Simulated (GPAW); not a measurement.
# K chain with an H atom on top of one atom: one junction, four ways to compute it

The conductance of a K chain with an H atom on top of one atom at zero bias, for electrons of each energy, on one geometry (GPAW), by PBE and DZP basis; PBE and SZP basis; PBE and SZ basis; RPBE and DZP basis. SZ, SZP and DZP are atomic-orbital bases of growing size. The atoms stand where they were built, without relaxation. Both spins are treated alike.

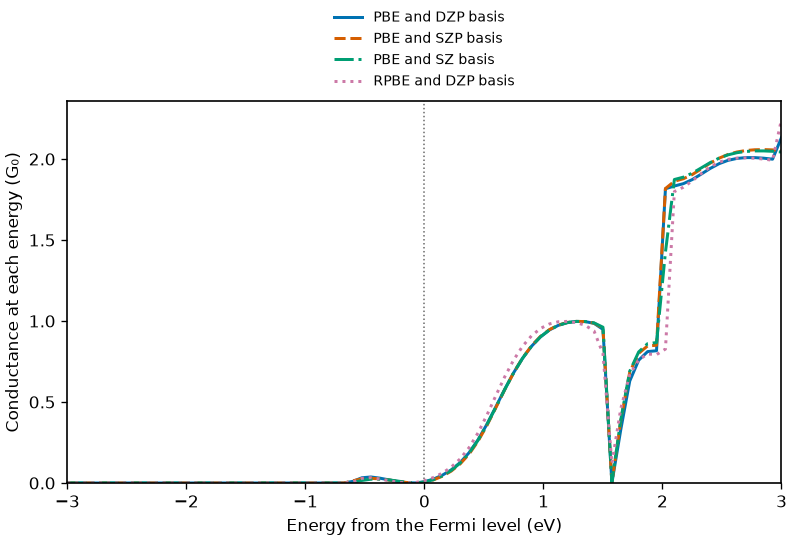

| run | conductance at the Fermi level (G₀ = 2e²/h) |
| --- | --- |
| PBE and DZP basis | 0.00790 |
| PBE and SZP basis | 0.00500 |
| PBE and SZ basis | 0.00513 |
| RPBE and DZP basis | 0.0141 |

At the Fermi level the largest conductance, 0.0141 G₀ (RPBE and DZP basis), is 2.8 times the smallest, 0.00500 G₀ (PBE and SZP basis). The largest difference from the first one anywhere in the window is 0.99 G₀. Peaks and dips narrower than the step between energies can be missed or misdrawn.

Measured cost of this study's runs, whether or not they are used above (GPAW, transmission, K11H, 12 atoms, k-mesh 1×1×2, transverse mesh 1×1), all on 1 thread of Arm Neoverse V2, shared host:

| level | basis | wall time |
| --- | --- | --- |
| PBE, LCAO | dzp | 92 s |
| PBE, LCAO | szp(dzp) | 71 s |
| PBE, LCAO | sz(dzp) | 61 s |
| RPBE, LCAO | dzp | 1.8 min |
